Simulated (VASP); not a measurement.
# SnSe2: band edges, masses and strain, part 2 of 2

Wanted: where the band edges of SnSe2 lie, how heavy the carriers are and how strain moves the gap. The cell is generated by rule, not measured, and may not be a known phase.

VASP 6.6.1, plane waves and PAW; the level of theory is named at each step.

So far. Step 3 (Bands on a dense mesh): Of the bands kept, 3 cross the Fermi level on this path.

The structure was built from a prototype and need not be the compound's stable phase.

## (4) Bands with spin-orbit coupling

This step: PBE, spin-orbit coupling; plane waves and PAW (Sn_d, Se); invented cell (VASP 6.6.1).

Spin-orbit coupling can split and shift the band edges, more so for heavy elements, so the bands are solved again with spinors.

The input, INCAR:

```
SYSTEM = SnSe2
PREC = Accurate
ENCUT = 400
EDIFF = 1E-06
NELM = 100
ISMEAR = 0
SIGMA = 0.02
LREAL = .FALSE.
ALGO = Normal
GGA = PE
LNONCOLLINEAR = .TRUE.
MAGMOM = 0 0 0 0 0 0 0 0 0
NBANDS = 38
GGA_COMPAT = .FALSE.
LASPH = .TRUE.
LSORBIT = .TRUE.
LORBIT = 11
LWAVE = .FALSE.
LCHARG = .FALSE.
KPAR = 4
ISIF = 2
```

The input, POSCAR:

```
SnSe2
1.0
    0.0000000000      3.5186000000      3.5186000000
    3.5186000000      0.0000000000      3.5186000000
    3.5186000000      3.5186000000      0.0000000000
Sn Se
1 2
Direct
    0.0000000000      0.0000000000      0.0000000000
    0.2500000000      0.2500000000      0.2500000000
    0.7500000000      0.7500000000      0.7500000000
```

The input, KPOINTS:

```
Automatic mesh
0
Gamma
8 8 8
0 0 0
```

The input, KPOINTS_OPT:

```
Line mode
16
Line-mode
Reciprocal
  0.00000000   0.00000000   0.00000000 GAMMA
  0.50000000   0.00000000   0.50000000 X

  0.50000000   0.00000000   0.50000000 X
  0.50000000   0.25000000   0.75000000 W

  0.50000000   0.25000000   0.75000000 W
  0.37500000   0.37500000   0.75000000 K

  0.37500000   0.37500000   0.75000000 K
  0.00000000   0.00000000   0.00000000 GAMMA

  0.00000000   0.00000000   0.00000000 GAMMA
  0.50000000   0.50000000   0.50000000 L

  0.50000000   0.50000000   0.50000000 L
  0.62500000   0.25000000   0.62500000 U

  0.62500000   0.25000000   0.62500000 U
  0.50000000   0.25000000   0.75000000 W

  0.50000000   0.25000000   0.75000000 W
  0.50000000   0.50000000   0.50000000 L

  0.50000000   0.50000000   0.50000000 L
  0.37500000   0.37500000   0.75000000 K

  0.62500000   0.25000000   0.62500000 U
  0.50000000   0.00000000   0.50000000 X
```

PAW data sets: Sn_d and Se (PBE family, release 64).

Run with:

```
$ mpirun -np 4 vasp_ncl
```

The program printed:

```text
[... set-up lines as in an earlier step ...]
 entering main loop
       N       E                     dE             d eps       ncg     rms          rms(c)
DAV:   1     0.218708641491E+03    0.21871E+03   -0.98965E+03  2300   0.128E+03
DAV:   2     0.214499576375E+02   -0.19726E+03   -0.18818E+03  2314   0.374E+02
DAV:   3    -0.920261120844E+01   -0.30653E+02   -0.29758E+02  2726   0.137E+02
DAV:   4    -0.107671373816E+02   -0.15645E+01   -0.15425E+01  2510   0.337E+01
DAV:   5    -0.108096054952E+02   -0.42468E-01   -0.42448E-01  3122   0.574E+00    0.335E+00
DAV:   6    -0.106405263574E+02    0.16908E+00   -0.29573E-01  2998   0.532E+00    0.197E+00
DAV:   7    -0.106435584627E+02   -0.30321E-02   -0.51138E-02  2582   0.120E+00    0.991E-01
DAV:   8    -0.106449775054E+02   -0.14190E-02   -0.30731E-03  2528   0.603E-01    0.428E-01
DAV:   9    -0.106454726856E+02   -0.49518E-03   -0.40489E-04  2788   0.168E-01    0.748E-02
DAV:  10    -0.106456088045E+02   -0.13612E-03   -0.13756E-04  2666   0.120E-01    0.364E-02
DAV:  11    -0.106457216054E+02   -0.11280E-03   -0.11434E-04  2488   0.624E-02    0.609E-03
DAV:  12    -0.106457303040E+02   -0.86985E-05   -0.13032E-05  2598   0.383E-02    0.290E-03
DAV:  13    -0.106457315847E+02   -0.12808E-05   -0.16565E-06  2028   0.852E-03    0.163E-03
DAV:  14    -0.106457317795E+02   -0.19471E-06   -0.25183E-07  1764   0.325E-03
   1 F= -.10645732E+02 E0= -.10645178E+02  d E =-.110812E-02  mag=    -0.0000     0.0000    -0.0000
 Start KPOINTS_OPT (optional k-point list driver)
k-point batch [1-29\160]
       N       E                     dE             ncg
DAV:   1     0.819727133234E+03   -0.12089E+05     2300
DAV:   2    -0.491227103820E+04   -0.57320E+04     2334
DAV:   3    -0.580415746584E+04   -0.89189E+03     2700
DAV:   4    -0.584900979658E+04   -0.44852E+02     2508
DAV:   5    -0.585026384001E+04   -0.12540E+01     3120
DAV:   6    -0.585028975179E+04   -0.25912E-01     2912
DAV:   7    -0.585029046905E+04   -0.71726E-03     3180
DAV:   8    -0.585029048407E+04   -0.15019E-04     2740
DAV:   9    -0.585029048427E+04   -0.19825E-06     1638
[...]
k-point batch [146-160\160]
       N       E                     dE             ncg
DAV:   1     0.877404334230E+04   -0.93399E+04     1176
DAV:   2     0.584793885292E+04   -0.29261E+04     1194
DAV:   3     0.538106076849E+04   -0.46688E+03     1396
DAV:   4     0.535824428610E+04   -0.22816E+02     1352
DAV:   5     0.535761044659E+04   -0.63384E+00     1610
DAV:   6     0.535759779527E+04   -0.12651E-01     1586
DAV:   7     0.535759751673E+04   -0.27854E-03     1618
DAV:   8     0.535759751309E+04   -0.36351E-05     1458
DAV:   9     0.535759751300E+04   -0.94829E-07      978
```

It took 62 s on 4 MPI ranks of Intel Xeon 6975P-C (Granite Rapids), shared host; peak memory 1.5 GiB.

From OUTCAR (step 4):

```text
The static configuration has the point symmetry O_h .

 Found     29 irreducible k-points:

   k-points           NKPTS =     29   k-points in BZ     NKDIM =     29   number of bands    NBANDS=     38

   NELECT =      26.0000    total number of electrons

 E-fermi :   3.4784

 k-point     1 :       0.0000    0.0000    0.0000
  band No.  band energies     occupation
    ...
     24       1.9728      1.00000
     25       2.4317      1.00000
     26       2.4317      1.00000
     27       2.4317      1.00000
     28       2.4317      1.00000
     29       5.3583      0.00000
     30       5.3583      0.00000
     31       5.7841      0.00000
     32       5.7841      0.00000
     33       5.7841      0.00000
    ...

 k-point     2 :       0.1250    0.0000    0.0000
  band No.  band energies     occupation
    ...
     24       2.0403      1.00000
     25       2.3630      1.00000
     26       2.3630      1.00000
     27       3.0153      1.00000
     28       3.0153      1.00000
     29       5.5152      0.00000
     30       5.5152      0.00000
     31       5.8867      0.00000
     32       5.8867      0.00000
     33       5.9570      0.00000
    ...

  Total       -1.2828755     -1.2828755     -1.2828755     -0.0000000     -0.0000000      0.0000000
  in kB      -23.5914923    -23.5914923    -23.5914923     -0.0000000     -0.0000000      0.0000000
  external PRESSURE =     -23.5914923 kB  Pullay stress =       0.0000000 kB

 POSITION                                       TOTAL-FORCE (eV/Angst)
 -----------------------------------------------------------------------------------
      0.00000      0.00000      0.00000        -0.000000     -0.000000     -0.000000
      1.75930      1.75930      1.75930         0.000000      0.000000      0.000000
      5.27790      5.27790      5.27790        -0.000000      0.000000      0.000000
 -----------------------------------------------------------------------------------
    total drift:                                0.000000     -0.000000     -0.000000

  FREE ENERGIE OF THE ION-ELECTRON SYSTEM (eV)
  ---------------------------------------------------
  free  energy   TOTEN  =       -10.6457317795 eV

  energy  without entropy=      -10.6446236596  energy(sigma->0) =      -10.64517772

 Spin-Orbit-Coupling matrix elements
 Ion:    1  E_soc:     -0.0812211
 Ion:    2  E_soc:     -0.0801098
 Ion:    3  E_soc:     -0.0801098

 total charge
# of ion       s       p       d       tot
------------------------------------------
    1        1.301   0.682  10.003  11.986
    2        1.500   2.181   0.020   3.701
    3        1.500   2.181   0.020   3.701
--------------------------------------------------
tot          4.301   5.044  10.042  19.387

 magnetization (x)
# of ion       s       p       d       tot
------------------------------------------
    1       -0.000  -0.000   0.000  -0.000
    2       -0.000   0.000   0.000   0.000
    3       -0.000   0.000   0.000   0.000
--------------------------------------------------
tot         -0.000   0.000   0.000   0.000

 magnetization (y)
# of ion       s       p       d       tot
------------------------------------------
    1        0.000  -0.000   0.000   0.000
    2        0.000   0.000   0.000   0.000
    3        0.000   0.000   0.000   0.000
--------------------------------------------------
tot          0.000   0.000   0.000   0.000

 magnetization (z)
# of ion       s       p       d       tot
------------------------------------------
    1        0.000   0.000   0.000   0.000
    2        0.000   0.000   0.000   0.000
    3        0.000   0.000   0.000   0.000
--------------------------------------------------
tot          0.000   0.000   0.000   0.000

[... 7 parts as in an earlier step ...]

[... 5 further parts left out ...]
```

LASPH is switched on together with spin-orbit coupling, so the change from the scalar run holds both.

Numbers from this step:

- SCF cycles: 14
- bands: 38
- irreducible k-points: 29
- free energy (TOTEN): -10.65 eV
- energy at zero smearing: -10.65 eV
- Fermi energy: 3.478 eV
- pressure: -2.359 GPa

The spin moment in the PAW sphere vanishes on all atoms.

On-site spin-orbit energy by atom:

```tsv
atom	on-site spin-orbit energy (eV)
Sn1	-0.0812
Se2	-0.0801
Se3	-0.0801
```

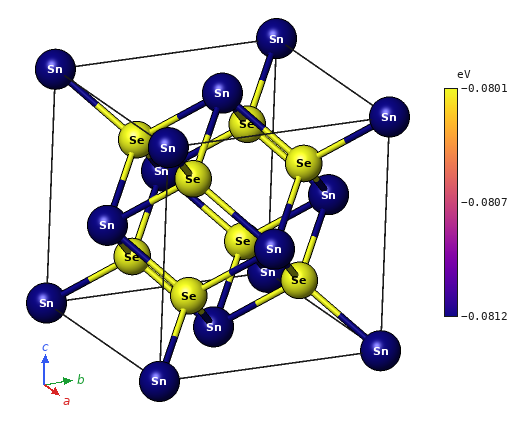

Atoms coloured by on-site spin-orbit energy. Some periodic images of atoms are drawn too.

The electronic bands at the labelled points (eV, zero at the Fermi level; # counts the bands kept):

```tsv
point	#7	#8	#9	#10	#11	#12	#13	#14
Γ	-2.35	-2.35	-1.51	-1.51	-1.05	-1.05	-1.05	-1.05
X	-1.07	-1.07	0.06	0.06	0.35	0.35	0.63	0.63
W	-2.42	-2.42	-0.31	-0.31	0.38	0.38	0.45	0.45
K	-1.14	-1.14	-0.43	-0.43	-0.29	-0.29	0.49	0.49
Γ	-2.35	-2.35	-1.51	-1.51	-1.05	-1.05	-1.05	-1.05
L	-2.57	-2.57	-1.84	-1.84	-1.62	-1.62	0.86	0.86
U	-1.14	-1.14	-0.43	-0.43	-0.29	-0.29	0.49	0.49
W	-2.42	-2.42	-0.31	-0.31	0.38	0.38	0.45	0.45
L	-2.57	-2.57	-1.84	-1.84	-1.62	-1.62	0.86	0.86
K	-1.14	-1.14	-0.43	-0.43	-0.29	-0.29	0.49	0.49
jump to U	-1.14	-1.14	-0.43	-0.43	-0.29	-0.29	0.49	0.49
X	-1.07	-1.07	0.06	0.06	0.35	0.35	0.63	0.63
```

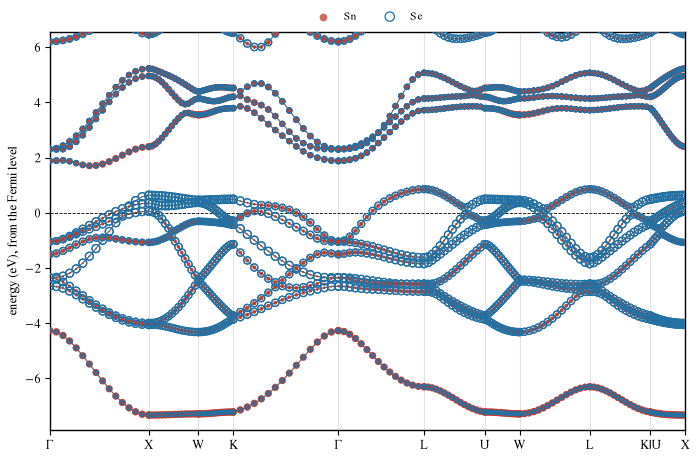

Electronic bands along the path; dots are coloured as in the legend, and their area grows with the weight.

## (5) Orbitals for bands with HSE06

This step: PBE; plane waves and PAW (Sn_d, Se); invented cell (VASP 6.6.1).

The hybrid starts from PBE orbitals, which saves many expensive cycles.

The input, INCAR:

```
SYSTEM = SnSe2
PREC = Accurate
ENCUT = 400
EDIFF = 1E-05
NELM = 100
ISMEAR = 0
SIGMA = 0.02
LREAL = .FALSE.
ALGO = Normal
GGA = PE
NBANDS = 19
LORBIT = 11
LWAVE = .TRUE.
LCHARG = .FALSE.
KPAR = 4
```

POSCAR is that of step 4.

The input, KPOINTS:

```
Automatic mesh
0
Gamma
4 4 4
0 0 0
```

Run with:

```
$ mpirun -np 4 vasp_std
```

The program printed:

```text
[... set-up lines as in an earlier step ...]
 entering main loop
       N       E                     dE             d eps       ncg     rms          rms(c)
DAV:   1     0.175746435517E+03    0.17575E+03   -0.10484E+04   304   0.124E+03
DAV:   2     0.914617204735E+01   -0.16660E+03   -0.16079E+03   318   0.325E+02
DAV:   3    -0.992409061684E+01   -0.19070E+02   -0.18731E+02   364   0.104E+02
DAV:   4    -0.106655138877E+02   -0.74142E+00   -0.73339E+00   345   0.213E+01
DAV:   5    -0.106819164817E+02   -0.16403E-01   -0.16401E-01   427   0.329E+00    0.340E+00
DAV:   6    -0.104798845459E+02    0.20203E+00   -0.53805E-01   377   0.578E+00    0.199E+00
DAV:   7    -0.104840870528E+02   -0.42025E-02   -0.45341E-02   340   0.127E+00    0.101E+00
DAV:   8    -0.104857829891E+02   -0.16959E-02   -0.45185E-03   333   0.703E-01    0.809E-02
DAV:   9    -0.104860668699E+02   -0.28388E-03   -0.28405E-04   370   0.162E-01    0.527E-02
DAV:  10    -0.104862662817E+02   -0.19941E-03   -0.26937E-04   325   0.125E-01    0.110E-02
DAV:  11    -0.104862789376E+02   -0.12656E-04   -0.44800E-05   321   0.698E-02    0.407E-03
DAV:  12    -0.104862823541E+02   -0.34164E-05   -0.53852E-06   231   0.133E-02
   1 F= -.10486282E+02 E0= -.10484462E+02  d E =-.364078E-02
 writing wavefunctions
```

It took 2.4 s on 4 MPI ranks; peak memory 0.66 GiB; 7.5 s of CPU time.

Parts of OUTCAR (step 5):

```text
   k-points           NKPTS =      8   k-points in BZ     NKDIM =      8   number of bands    NBANDS=     19

   NELECT =      26.0000    total number of electrons

 E-fermi :   3.4494

 k-point     1 :       0.0000    0.0000    0.0000
  band No.  band energies     occupation
    ...
     10       1.0301      2.00000
     11       1.0301      2.00000
     12       2.2792      2.00000
     13       2.2792      2.00000
     14       2.2792      2.00000
     15       5.6445      0.00000
     16       5.6445      0.00000
     17       5.6445      0.00000
     18       9.6778      0.00000
     19       9.6778      0.00000

  Total       -1.3732863     -1.3732863     -1.3732863      0.0000000     -0.0000000      0.0000000
  in kB      -25.2541042    -25.2541042    -25.2541042      0.0000000     -0.0000000      0.0000000
  external PRESSURE =     -25.2541042 kB  Pullay stress =       0.0000000 kB

 POSITION                                       TOTAL-FORCE (eV/Angst)
 -----------------------------------------------------------------------------------
      0.00000      0.00000      0.00000        -0.000000      0.000000      0.000000
      1.75930      1.75930      1.75930        -0.000000     -0.000000     -0.000000
      5.27790      5.27790      5.27790         0.000000      0.000000      0.000000
 -----------------------------------------------------------------------------------
    total drift:                                0.000000     -0.000000      0.000000

  FREE ENERGIE OF THE ION-ELECTRON SYSTEM (eV)
  ---------------------------------------------------
  free  energy   TOTEN  =       -10.4862823541 eV

  energy  without entropy=      -10.4826415741  energy(sigma->0) =      -10.48446196

[... 6 parts as in an earlier step ...]

[... 10 further parts left out ...]
```

The k-mesh is coarse for a metal.

Numbers from this step:

```yaml
scf_cycles: 12
bands: 19
irreducible_k_points: 8
free_energy_toten: -10.49 eV
energy_at_zero_smearing: -10.48 eV
fermi_energy: 3.449 eV
pressure: -2.525 GPa
```

The run ends at a pressure of -2.53 GPa.

## (6) Bands with HSE06

This step: HSE06; plane waves and PAW (Sn_d, Se); invented cell (VASP 6.6.1).

A quarter of screened exact exchange corrects much of the semilocal gap error; its cost forces a coarser mesh.

The input, INCAR:

```
SYSTEM = SnSe2
PREC = Accurate
ENCUT = 400
EDIFF = 1E-06
NELM = 100
ISMEAR = 0
SIGMA = 0.02
LREAL = .FALSE.
ALGO = Normal
LHFCALC = .TRUE.
AEXX = 0.25
GGA = PE
HFSCREEN = 0.2
LASPH = .TRUE.
NBANDS = 19
PRECFOCK = Fast
LORBIT = 11
LWAVE = .FALSE.
LCHARG = .FALSE.
KPAR = 4
ISIF = 2
```

POSCAR is that of step 5.

KPOINTS is that of step 5.

KPOINTS_OPT: that of step 4 with these lines changed.

```diff
@@ -1,3 +1,3 @@
 Line mode
-16
+8
 Line-mode
```

The WAVECAR or CHGCAR of an earlier step is read.

Run with:

```
$ mpirun -np 4 vasp_std
```

The program printed:

```text
[banner, memory and clock lines left out]
running    4 mpi-ranks, on    1 nodes
 distrk:  each k-point on    1 cores,    4 groups
 distr:  one band on    1 cores,    1 groups

 POSCAR found type information on POSCAR SnSe
 POSCAR found :  2 types and       3 ions
 LDA part: xc-table for (Slater+PW92), standard interpolation
 found WAVECAR, reading the header
 POSCAR, INCAR and KPOINTS ok, starting setup
 FFT: planning ... GRIDC
 FFT: planning ... GRID_SOFT
 FFT: planning ... GRID
 reading WAVECAR
 the WAVECAR file was read successfully
 initial charge from wavefunction
 entering main loop
       N       E                     dE             d eps       ncg     rms          rms(c)
DAV:   1    -0.125403174720E+02   -0.12540E+02   -0.62855E-01   304   0.682E+00    0.181E+00
DAV:   2    -0.125637178204E+02   -0.23400E-01   -0.52939E-02   324   0.158E+00    0.117E+00
DAV:   3    -0.125591000321E+02    0.46178E-02   -0.11131E-02   417   0.652E-01    0.688E-01
DAV:   4    -0.125586061336E+02    0.49390E-03   -0.23734E-03   334   0.247E-01    0.382E-01
DAV:   5    -0.125583620352E+02    0.24410E-03   -0.25153E-04   339   0.125E-01    0.207E-01
DAV:   6    -0.125582597075E+02    0.10233E-03   -0.85523E-05   319   0.717E-02    0.107E-01
DAV:   7    -0.125582330731E+02    0.26634E-04   -0.29602E-05   325   0.353E-02    0.547E-02
DAV:   8    -0.125582265772E+02    0.64960E-05   -0.70865E-06   336   0.173E-02    0.287E-02
DAV:   9    -0.125582252847E+02    0.12924E-05   -0.21620E-06   293   0.100E-02    0.156E-02
DAV:  10    -0.125582254227E+02   -0.13796E-06   -0.74796E-07   207   0.611E-03
   1 F= -.12558225E+02 E0= -.12556704E+02  d E =-.304257E-02
 Start KPOINTS_OPT (optional k-point list driver)
k-point batch [1-8\80]
       N       E                     dE             ncg
DAV:   1    -0.237703560789E+03   -0.29530E+04      315
DAV:   2    -0.175311576815E+04   -0.15154E+04      327
DAV:   3    -0.192941817043E+04   -0.17630E+03      344
DAV:   4    -0.193801992638E+04   -0.86018E+01      339
DAV:   5    -0.193824763336E+04   -0.22771E+00      405
DAV:   6    -0.193825297761E+04   -0.53443E-02      380
DAV:   7    -0.193825308605E+04   -0.10844E-03      415
DAV:   8    -0.193825308983E+04   -0.37807E-05      311
DAV:   9    -0.193825309000E+04   -0.16831E-06      212
[...]
k-point batch [73-80\80]
       N       E                     dE             ncg
DAV:   1    -0.141847519096E+03   -0.57709E+04      307
DAV:   2    -0.175274622329E+04   -0.16109E+04      368
DAV:   3    -0.194625951485E+04   -0.19351E+03      350
DAV:   4    -0.195492342421E+04   -0.86639E+01      345
DAV:   5    -0.195518385776E+04   -0.26043E+00      418
DAV:   6    -0.195519109931E+04   -0.72415E-02      429
DAV:   7    -0.195519126463E+04   -0.16532E-03      420
DAV:   8    -0.195519126668E+04   -0.20556E-05      361
DAV:   9    -0.195519126673E+04   -0.42730E-07      265
```

Run time: 8 min. Hardware: 4 MPI ranks; peak memory 1.2 GiB; 27 min of CPU time.

OUTCAR, selected parts (step 6):

```text
   k-points           NKPTS =      8   k-points in BZ     NKDIM =     64   number of bands    NBANDS=     19

   NELECT =      26.0000    total number of electrons

  exchange ACFDT corr.  =         0.00000000  see jH, gK, PRB 81, 115126

 E-fermi :   3.3397

 k-point     1 :       0.0000    0.0000    0.0000
  band No.  band energies     occupation
    ...
     10       0.3623      2.00000
     11       0.3623      2.00000
     12       1.7804      2.00000
     13       1.7804      2.00000
     14       1.7804      2.00000
     15       5.8491      0.00000
     16       5.8491      0.00000
     17       5.8491      0.00000
     18      10.0225      0.00000
     19      10.0225      0.00000

  Total       -2.9202464     -2.9202464     -2.9202464      0.0000000     -0.0000000     -0.0000000
  in kB      -53.7019915    -53.7019915    -53.7019915      0.0000000     -0.0000000     -0.0000000
  external PRESSURE =     -53.7019915 kB  Pullay stress =       0.0000000 kB

 POSITION                                       TOTAL-FORCE (eV/Angst)
 -----------------------------------------------------------------------------------
      0.00000      0.00000      0.00000        -0.000000      0.000000      0.000000
      1.75930      1.75930      1.75930        -0.000000     -0.000000     -0.000000
      5.27790      5.27790      5.27790         0.000000      0.000000      0.000000
 -----------------------------------------------------------------------------------
    total drift:                               -0.000002     -0.000002     -0.000002

  FREE ENERGIE OF THE ION-ELECTRON SYSTEM (eV)
  ---------------------------------------------------
  free  energy   TOTEN  =       -12.5582254227 eV

  energy  without entropy=      -12.5551828483  energy(sigma->0) =      -12.55670414

[... 7 parts as in an earlier step ...]

[... 9 further parts left out ...]
```

The k-mesh is coarse for exact exchange; levels may shift by about 0.1 eV on a finer one. The PAW data sets were made with PBE, which is usual practice but a small mismatch for other functionals.

This step gave:

| Quantity | Value |
| --- | --- |
| SCF cycles | 10 |
| free energy (TOTEN) | -12.56 eV |
| energy at zero smearing | -12.56 eV |
| Fermi energy | 3.340 eV |
| pressure | -5.370 GPa |

Electronic bands along the path, in eV, zero at the Fermi level; # counts the bands kept:

```tsv
point	#3	#4	#5	#6	#7	#8	#9	#10
Γ	-2.98	-2.98	-1.56	-1.56	-1.56	2.51	2.51	2.51
X	-4.72	-1.12	0.06	0.06	0.58	2.78	5.69	5.69
W	-2.92	-2.92	-0.27	0.27	0.33	4.01	4.77	4.77
K	-4.39	-1.37	-0.60	-0.35	0.39	4.44	4.61	4.99
Γ	-2.98	-2.98	-1.56	-1.56	-1.56	2.51	2.51	2.51
L	-3.25	-3.02	-2.15	-2.15	1.04	4.46	4.46	5.68
U	-4.39	-1.37	-0.60	-0.35	0.39	4.44	4.61	4.99
W	-2.92	-2.92	-0.27	0.27	0.33	4.01	4.77	4.77
L	-3.25	-3.02	-2.15	-2.15	1.04	4.46	4.46	5.68
K	-4.39	-1.37	-0.60	-0.35	0.39	4.44	4.61	4.99
jump to U	-4.39	-1.37	-0.60	-0.35	0.39	4.44	4.61	4.99
X	-4.72	-1.12	0.06	0.06	0.58	2.78	5.69	5.69
```

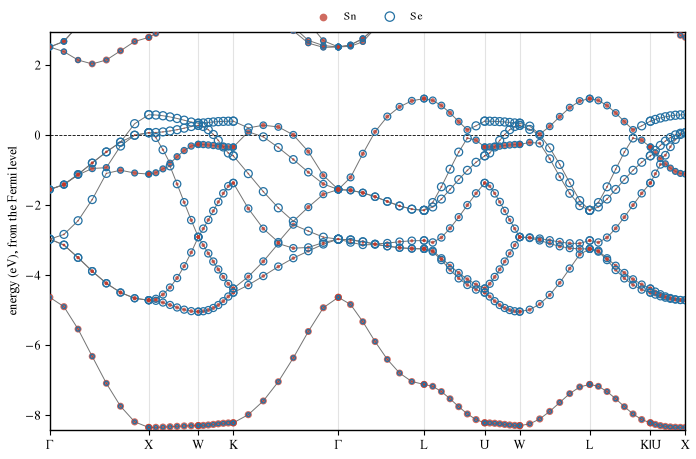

Electronic bands along the path; dots are coloured as in the legend, and their area grows with the weight.

## (7) Summary of results

```yaml
gap_pbe: none
gap_with_spin_orbit_coupling: none
gap_hse06_without_spin_orbit_coupling: none
```

In words: At this level the bands overlap or touch. Masses were not obtained, since there is no gap at this level. The strain response was not obtained, since there is no gap at this level.

[Lines on the potential files, build, host, timing and source positions are cut from VASP's logs without a mark.]

[Logs are printed without paths, hosts, clocks, repeated set-up lines and the standing remarks that a program may print on its own settings, such as how far it seeks lower states.]

[Hosts, paths, dates, database ids (printed as entryN), source tags and the programs' standing remarks are cut or masked in the printed files.]

[In band tables of VASP the shares of atoms and orbitals are scaled to a sum of 1 inside the atoms' spheres.]
